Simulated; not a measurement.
# LuGaAs2: how the settings move a single-point run

Aim: see which settings change the result for LuGaAs2, by how much, and at what cost. The cell is built on a prototype (ordering on rocksalt) and needn't be the phase found in nature.

Computed with an electronic-structure code (reference: DFT, HSE06, plane waves, PAW, unless a step's input says otherwise).

1 further run of the same task is left out (for a known fault of the program).

## (1) The structure to begin with

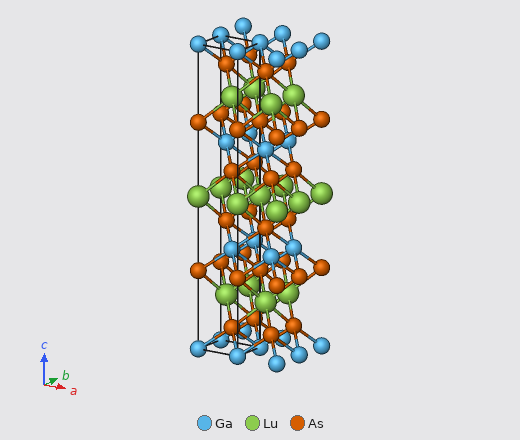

Start, viewed slightly off an axis; gallium blue, lutetium green, arsenic orange. 2×2×1 cells are drawn. Atoms on the faces are drawn again on the opposite ones. The cell drawn here is the conventional one.

As a file:

```
CELL_PARAMETERS angstrom
1.95026 1.12598 6.42274
-1.95026 1.12598 6.42274
0.00000 -2.25196 6.42274
ATOMIC_POSITIONS crystal
Ga 0.00000 0.00000 0.00000
Lu 0.50000 0.50000 0.50000
As 0.25657 0.25657 0.25657
As 0.74343 0.74343 0.74343
```

## (2) The reference run

Input file input.yaml:

```yaml
crystal:
  lattice:
    - [1.9502578517, 1.1259818956, 6.422739577]
    - [-1.9502578517, 1.1259818956, 6.422739577]
    - [0.0, -2.2519637913, 6.422739577]
  atoms:
    - { symbol: Ga, position: [1.0, 0.0, 0.0] }
    - { symbol: Lu, position: [0.5, 0.5, 0.5] }
    - { symbol: As, position: [0.2565666121, 0.2565666121, 0.2565666121] }
    - { symbol: As, position: [0.7434333879, 0.7434333879, 0.7434333879] }
kpoints:
  mp_grid: { grid: [4, 4, 4] }
hamiltonian:
  xc: hse06
scf:
  occupations: { method: fermi_dirac, width: 0.02 }
  n_extra_bands: 5
output:
  forces: true
  stress: true
  eigenvalues: true
```

Run with:

```console
$ dft run input.yaml --threads 4 --pin off --max-ram 3686MiB --backend cpu --events-out ev --progress --plain --runs-dir out
```

What it wrote, shortened:

```text
Warning: output.stress: scf.convergence.dr2_threshold = 1e-7 eV (the SCF's general default) is looser than the 4e-10 eV advised for a printed stress (1e-10 eV for each atom of the cell: 4). What an SCF threshold leaves in a stress goes as its square root, and in the free energy as the [...]
Warning: output.stress: scf.exx.energy_threshold = 1e-6 eV is looser than the 4e-8 eV advised for a stress under a hybrid functional (1e-8 eV for each atom of the cell: 4). Every SCF of the exchange loop can meet its threshold on dr2 while the loop round them stops early: no threshold on [...]
Warning: RAYON_NUM_THREADS=4 ignored (pool sized by the plan → 4); use --threads N
[...]
scf.n_extra_bands = 5 over 34 filled bands (N_el = 68.0): the run solves 39 bands
[...]
Pseudopotentials: kind: paw
Pseudopotential: Ga, paw, valence charge 13, recommended cutoff 420 eV (normal), Ga.paw
Pseudopotential: Lu, paw, valence charge 25, recommended cutoff 420 eV (normal), Lu.paw
Pseudopotential: As, paw, valence charge 15, recommended cutoff 420 eV (normal), As.paw
Functional definition: HSE06
[...]
Crystal: 4 atoms, lattice volume = 84.624 Å³
Basis set: ecut = 420 eV, 1701 PW (Γ), FFT grids on a1−a3, a2−a3, a3, exchange–correlation on 54×54×96 points (8 copies of the dense FFT grid, shifted against one another)
Bands: 39, of which v1, the nominal top of the filled ones, is band 34 counted from 1 (33 counted from 0)
Symmetry: 12 space group operations
Space group: R-3m (ITA 166), of the structure as read, at distance tolerance 4.4e-5 Å
k-points: 13 of 64
[...]
SCF iter   1: F=—  HF=-28229.705377 eV  |F-HF|=—  |Δ(HF+E_count)|=         —  Δρ=2.89e-3  dr2=8.15e-3  ethr=1.77e-3  ⟨swp⟩=5.8  Hψ=1959  notcnv=0
[...]
Frozen-core exchange: fock
[...]
SCF 2 stopped early in 6 iterations: F = -28232.554559 eV  dr2 = 3.73e-6
[...]
hybrid outer 1: dexx = +4.124e-2 eV, tail = 5.73e-4 eV
[...]
Frozen-core exchange: fock
[...]
hybrid outer 2: dexx = +4.795e-6 eV, tail = 1.95e-7 eV, Δε = 6.09e-3 eV (about 2.28e-4 eV left of the loop's levels), ΔF = 2.04e-3 eV/Å (tail 1.06e-3)
[...]
Frozen-core exchange: fock
[...]
SCF iter   3: F=-28232.553873 eV  HF=-28232.553873 eV  |F-HF|=2.95e-10  |Δ(HF+E_count)|=  7.75e-10  Δρ=1.24e-6  dr2=6.85e-10  ethr=5.12e-12  ⟨swp⟩=4.3  Hψ=1217  notcnv=0
[...]
hybrid outer 3: dexx = +6.047e-9 eV, tail = 2.11e-9 eV, Δε = 1.92e-4 eV (about 3.20e-5 eV left of the loop's levels), ΔF = 5.83e-5 eV/Å (tail 2.18e-4)
hybrid SCF converged: 3 outer / 15 inner (+9 warm-up), last move |dexx| = 6.05e-9 eV, tail = 2.11e-9 eV
Stability not checked: this state was not tested for a lower state beside it, because the functional holds exact exchange (a hybrid, or Hartree-Fock), whose exchange loop this test does not read (fock_operator; see scf.lower_state_search)
Free energy (F): -28232.553873 eV
Frozen-core exchange: fock
[...]
E sigma→0 (E₀):  -28232.553640 eV
Entropy (-TS):   -0.000465 eV (-0.116 meV/atom)
Fermi energy:    12.107367 eV
[...]
--- Forces (eV/Å), atoms counted from 1 ---
  atom   1  Ga     0.00000000     0.00000000    -0.00000000
  atom   2  Lu    -0.00000000     0.00000000     0.00000000
  atom   3  As     0.00000000    -0.00000000     0.23579230
  atom   4  As     0.00000000     0.00000000    -0.23579230
[...]
--- Stress (GPa, compression-positive) ---
        1.213063      -0.000000       0.000000
        0.000000       1.213063       0.000000
        0.000000       0.000000      -1.166758
  P = ⅓ Tr σ = 0.4198 GPa (4.198 kbar)
--- Band table (eV; the first three rows and the last of 13) ---
[...]
```

Wall time 59 s (4 threads of Arm Neoverse N1, shared host); peak memory 1.8 GiB.

## (3) Changing settings: xc pbe

input.yaml: that of step 2 with these lines changed.

```diff
@@ -13,3 +13,3 @@
 hamiltonian:
-  xc: hse06
+  xc: pbe
 scf:
```

Run with:

```console
$ dft run input.yaml --threads 4 --pin off --max-ram 3686MiB --backend cpu --events-out ev --progress --plain --runs-dir out
```

What it wrote, shortened:

```text
Warning: RAYON_NUM_THREADS=4 ignored (pool sized by the plan → 4); use --threads N
[...]
scf.n_extra_bands = 5 over 34 filled bands (N_el = 68.0): the run solves 39 bands
[...]
[... 4 set-up lines as earlier in the session ...]
Functional definition: PBE
[...]
Crystal: 4 atoms, lattice volume = 84.624 Å³
Basis set: ecut = 420 eV, 1701 PW (Γ), FFT grids on a1−a3, a2−a3, a3, exchange–correlation on 54×54×96 points (8 copies of the dense FFT grid, shifted against one another)
Bands: 39, of which v1, the nominal top of the filled ones, is band 34 counted from 1 (33 counted from 0)
[... 1 set-up line as earlier in the session ...]
[...]
k-points: 13 of 64
[...]
SCF iter   1: F=—  HF=-28229.703789 eV  |F-HF|=—  |Δ(HF+E_count)|=         —  Δρ=2.42e-3  dr2=6.83e-3  ethr=1.77e-3  ⟨swp⟩=6.7  Hψ=2123  notcnv=0
[...]
SCF iter   7: F=-28229.700620 eV  HF=-28229.700620 eV  |F-HF|=4.65e-8  |Δ(HF+E_count)|=   1.68e-7  Δρ=1.13e-5  dr2=9.23e-8  ethr=1.47e-10  ⟨swp⟩=8.1  Hψ=3291  notcnv=0
[...]
SCF converged after 7 iterations
Free energy (F): -28229.700620 eV
[...]
E sigma→0 (E₀):  -28229.697702 eV
Entropy (-TS):   -0.005838 eV (-1.459 meV/atom)
Fermi energy:    12.245720 eV
[...]
--- Forces (eV/Å), atoms counted from 1 ---
  atom   1  Ga     0.00000000     0.00000000    -0.00000000
  atom   2  Lu    -0.00000000     0.00000000     0.00000000
  atom   3  As     0.00000000     0.00000000    -0.08159000
  atom   4  As     0.00000000    -0.00000000     0.08159000
[...]
--- Stress (GPa, compression-positive) ---
        2.203921       0.000000       0.000000
        0.000000       2.203921       0.000000
        0.000000       0.000000       2.080523
  P = ⅓ Tr σ = 2.1628 GPa (21.628 kbar)
--- Band table (eV; the first three rows and the last of 13) ---
[...]
```

It took 2 s on 4 threads of Arm Neoverse N1, shared host; peak memory 0.43 GiB.

Total energies don't compare across a change of functional; the pressure goes from 0.4 to 2.2 GPa and the largest force goes from 0.24 to 0.08 eV/Å. At this fixed cell a higher pressure means that this functional prefers a larger volume than the reference. Cost: 7 SCF cycles against 24, 2 s against 59 s.

## (4) Changing settings: exchange pbe, correlation pbe, coeff 0.05, omega 0.1

input.yaml: that of step 2 with these lines changed.

```diff
@@ -13,3 +13,3 @@
 hamiltonian:
-  xc: hse06
+  xc: { exchange: pbe, correlation: pbe, exx: { coeff: 0.05, omega: 0.1 } }
 scf:
```

Run with:

```console
$ dft run input.yaml --threads 4 --pin off --max-ram 3686MiB --backend cpu --events-out ev --progress --plain --runs-dir out
```

What it wrote, shortened:

```text
Warning: output.stress: scf.convergence.dr2_threshold = 1e-7 eV (the SCF's general default) is looser than the 4e-10 eV advised for a printed stress (1e-10 eV for each atom of the cell: 4). What an SCF threshold leaves in a stress goes as its square root, and in the free energy as the [...]
Warning: output.stress: scf.exx.energy_threshold = 1e-6 eV is looser than the 4e-8 eV advised for a stress under a hybrid functional (1e-8 eV for each atom of the cell: 4). Every SCF of the exchange loop can meet its threshold on dr2 while the loop round them stops early: no threshold on [...]
Warning: RAYON_NUM_THREADS=4 ignored (pool sized by the plan → 4); use --threads N
[...]
scf.n_extra_bands = 5 over 34 filled bands (N_el = 68.0): the run solves 39 bands
[...]
[... 4 set-up lines as earlier in the session ...]
Functional definition: unnamed
[...]
Crystal: 4 atoms, lattice volume = 84.624 Å³
[...]
SCF iter   5: F=-28230.226444 eV  HF=-28230.226444 eV  |F-HF|=7.64e-10  |Δ(HF+E_count)|=   2.33e-9  Δρ=7.88e-7  dr2=7.87e-10  ethr=1.05e-11  ⟨swp⟩=4.1  Hψ=1232  notcnv=0
[...]
hybrid outer 2: dexx = +9.864e-9 eV, tail = 2.03e-9 eV, Δε = 7.52e-4 eV (about 4.28e-5 eV left of the loop's levels), ΔF = 4.96e-5 eV/Å (tail 3.18e-4)
hybrid SCF converged: 2 outer / 12 inner (+9 warm-up), last move |dexx| = 9.86e-9 eV, tail = 2.03e-9 eV
Stability not checked: this state was not tested for a lower state beside it, because the functional holds exact exchange (a hybrid, or Hartree-Fock), whose exchange loop this test does not read (fock_operator; see scf.lower_state_search)
Free energy (F): -28230.226444 eV
Frozen-core exchange: fock
[...]
E sigma→0 (E₀):  -28230.224402 eV
Entropy (-TS):   -0.004084 eV (-1.021 meV/atom)
Fermi energy:    12.264412 eV
[...]
--- Forces (eV/Å), atoms counted from 1 ---
  atom   1  Ga     0.00000000    -0.00000000    -0.00000000
  atom   2  Lu     0.00000000     0.00000000     0.00000000
  atom   3  As     0.00000000    -0.00000000     0.05185695
  atom   4  As     0.00000000     0.00000000    -0.05185695
[...]
--- Stress (GPa, compression-positive) ---
        2.192732       0.000000       0.000000
        0.000000       2.192732       0.000000
        0.000000       0.000000       0.593972
  P = ⅓ Tr σ = 1.6598 GPa (16.598 kbar)
--- Band table (eV; the first three rows and the last of 13) ---
[...]
```

Wall time 52 s (4 threads of Arm Neoverse N1, shared host); peak memory 1.9 GiB.

After a change of functional the difference of the totals has no physical meaning; the pressure goes from 0.4 to 1.7 GPa and the largest force goes from 0.24 to 0.05 eV/Å. At this fixed cell a higher pressure means that this functional prefers a larger volume than the reference.

## (5) Variant: ecutfock_ratio 1

input.yaml: that of step 2 with these lines changed.

```diff
@@ -17,2 +17,3 @@
   n_extra_bands: 5
+  exx: { ecutfock_ratio: 1 }
 output:
```

Run with:

```console
$ dft run input.yaml --threads 4 --pin off --max-ram 3686MiB --backend cpu --events-out ev --progress --plain --runs-dir out
```

What it wrote, shortened:

```text
Warning: output.stress: scf.convergence.dr2_threshold = 1e-7 eV (the SCF's general default) is looser than the 4e-10 eV advised for a printed stress (1e-10 eV for each atom of the cell: 4). What an SCF threshold leaves in a stress goes as its square root, and in the free energy as the [...]
Warning: output.stress: scf.exx.energy_threshold = 1e-6 eV is looser than the 4e-8 eV advised for a stress under a hybrid functional (1e-8 eV for each atom of the cell: 4). Every SCF of the exchange loop can meet its threshold on dr2 while the loop round them stops early: no threshold on [...]
settings of this run that can trade accuracy for cost: scf.exx.ecutfock_ratio: 1 (norm-conserving) | under the files' recommended ratio and basis.ecutrho_ratio (paw). Do not mix this run's numbers with those of runs without the same settings; the input reference describes each key
Warning: RAYON_NUM_THREADS=4 ignored (pool sized by the plan → 4); use --threads N
[...]
scf.n_extra_bands = 5 over 34 filled bands (N_el = 68.0): the run solves 39 bands
[...]
[... 2 set-up lines as earlier in the session ...]
[...]
hybrid SCF converged: 3 outer / 16 inner (+9 warm-up), last move |dexx| = 6.10e-9 eV, tail = 1.54e-9 eV
Stability not checked: this state was not tested for a lower state beside it, because the functional holds exact exchange (a hybrid, or Hartree-Fock), whose exchange loop this test does not read (fock_operator; see scf.lower_state_search)
Free energy (F): -28232.493669 eV
Frozen-core exchange: fock
[...]
E sigma→0 (E₀):  -28232.493436 eV
Entropy (-TS):   -0.000465 eV (-0.116 meV/atom)
Fermi energy:    12.107570 eV
[...]
--- Forces (eV/Å), atoms counted from 1 ---
  atom   1  Ga     0.00000000     0.00000000     0.00000000
  atom   2  Lu    -0.00000000     0.00000000     0.00000000
  atom   3  As     0.00000000    -0.00000000     0.23602029
  atom   4  As     0.00000000     0.00000000    -0.23602029
[...]
--- Stress (GPa, compression-positive) ---
        1.213986      -0.000000       0.000000
        0.000000       1.213986       0.000000
        0.000000       0.000000      -1.166674
  P = ⅓ Tr σ = 0.4204 GPa (4.204 kbar)
--- Band table (eV; the first three rows and the last of 13) ---
[...]
settings of this run that can trade accuracy for cost: scf.exx.ecutfock_ratio: 1 (norm-conserving) | under the files' recommended ratio and basis.ecutrho_ratio (paw). Do not mix this run's numbers with those of runs without the same settings; the input reference describes each key
```

Wall time 50 s (4 threads of Arm Neoverse N1, shared host); peak memory 1.4 GiB.

The run with the changed ecutfock ratio converges; its total energy is not set against the reference here. Cost: 25 SCF cycles against 24.

## (6) Variant: ecutwfc 600

input.yaml: that of step 2 with these lines changed.

```diff
@@ -21 +21,3 @@
   eigenvalues: true
+basis:
+  ecutwfc: 600
```

Run with:

```console
$ dft run input.yaml --threads 4 --pin off --max-ram 3686MiB --backend cpu --events-out ev --progress --plain --runs-dir out
```

What it wrote, shortened:

```text
Warning: output.stress: scf.convergence.dr2_threshold = 1e-7 eV (the SCF's general default) is looser than the 4e-10 eV advised for a printed stress (1e-10 eV for each atom of the cell: 4). What an SCF threshold leaves in a stress goes as its square root, and in the free energy as the [...]
Warning: output.stress: scf.exx.energy_threshold = 1e-6 eV is looser than the 4e-8 eV advised for a stress under a hybrid functional (1e-8 eV for each atom of the cell: 4). Every SCF of the exchange loop can meet its threshold on dr2 while the loop round them stops early: no threshold on [...]
Warning: RAYON_NUM_THREADS=4 ignored (pool sized by the plan → 4); use --threads N
[...]
scf.n_extra_bands = 5 over 34 filled bands (N_el = 68.0): the run solves 39 bands
[...]
[... 5 set-up lines as earlier in the session ...]
[...]
Crystal: 4 atoms, lattice volume = 84.624 Å³
[...]
SCF iter   3: F=-28232.563137 eV  HF=-28232.563137 eV  |F-HF|=1.53e-10  |Δ(HF+E_count)|=  3.49e-10  Δρ=1.02e-6  dr2=4.35e-10  ethr=2.07e-12  ⟨swp⟩=4.2  Hψ=1366  notcnv=0
[...]
hybrid outer 3: dexx = +6.943e-9 eV, tail = 1.40e-9 eV, Δε = 1.55e-4 eV (about 1.98e-5 eV left of the loop's levels), ΔF = 8.79e-5 eV/Å (tail 1.62e-4)
hybrid SCF converged: 3 outer / 17 inner (+9 warm-up), last move |dexx| = 6.94e-9 eV, tail = 1.40e-9 eV
Stability not checked: this state was not tested for a lower state beside it, because the functional holds exact exchange (a hybrid, or Hartree-Fock), whose exchange loop this test does not read (fock_operator; see scf.lower_state_search)
Free energy (F): -28232.563137 eV
Frozen-core exchange: fock
[...]
E sigma→0 (E₀):  -28232.562903 eV
Entropy (-TS):   -0.000467 eV (-0.117 meV/atom)
Fermi energy:    12.106459 eV
[...]
--- Forces (eV/Å), atoms counted from 1 ---
  atom   1  Ga     0.00000000     0.00000000     0.00000000
  atom   2  Lu     0.00000000     0.00000000    -0.00000000
  atom   3  As     0.00000000    -0.00000000     0.23560367
  atom   4  As     0.00000000     0.00000000    -0.23560367
[...]
--- Stress (GPa, compression-positive) ---
        1.207413       0.000000       0.000000
       -0.000000       1.207413       0.000000
        0.000000       0.000000      -1.171131
  P = ⅓ Tr σ = 0.4146 GPa (4.146 kbar)
--- Band table (eV; the first three rows and the last of 13) ---
[...]
```

Wall time 99 s (4 threads of Arm Neoverse N1, shared host); peak memory 3 GiB.

Changing the cutoff moves the energy by -2.3 meV/atom. More plane waves (600 against 420 eV) lower the energy, so the reference carries about that much basis error. Cost: 26 SCF cycles against 24, 99 s against 59 s.

## (7) Comparison

```tsv
run	ending	energy change	pressure (GPa)	gap (eV)	force (eV/Å)	cycles	time
reference	converged	0	0.4	0.00	0.24	24	59 s
1: xc pbe	converged	not comparable	2.2	0.00	0.08	7	2 s
2: exchange pbe, correlation pbe, coeff 0.05, omega 0.1	converged	not comparable	1.7	0.00	0.05	21	52 s
3: ecutfock_ratio 1	converged	-	0.4	0.00	0.24	25	50 s
4: ecutwfc 600	converged	-2.3 meV/atom	0.4	0.00	0.24	26	99 s
```

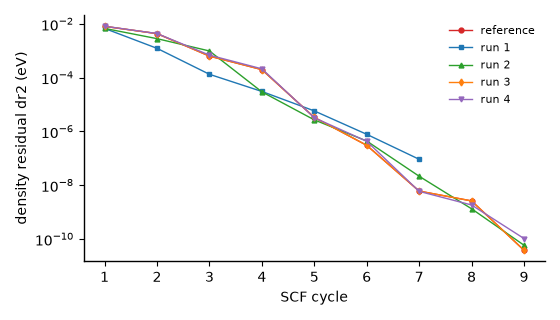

Residual by cycle in the longest SCF loop of each run; runs are numbered as in the table.

What this shows: «ecutwfc 600» moves the energy by -2.3 meV/atom. Of the variants the dearest is «ecutwfc 600» (99 s), the cheapest «xc pbe» (2 s), on a shared host.
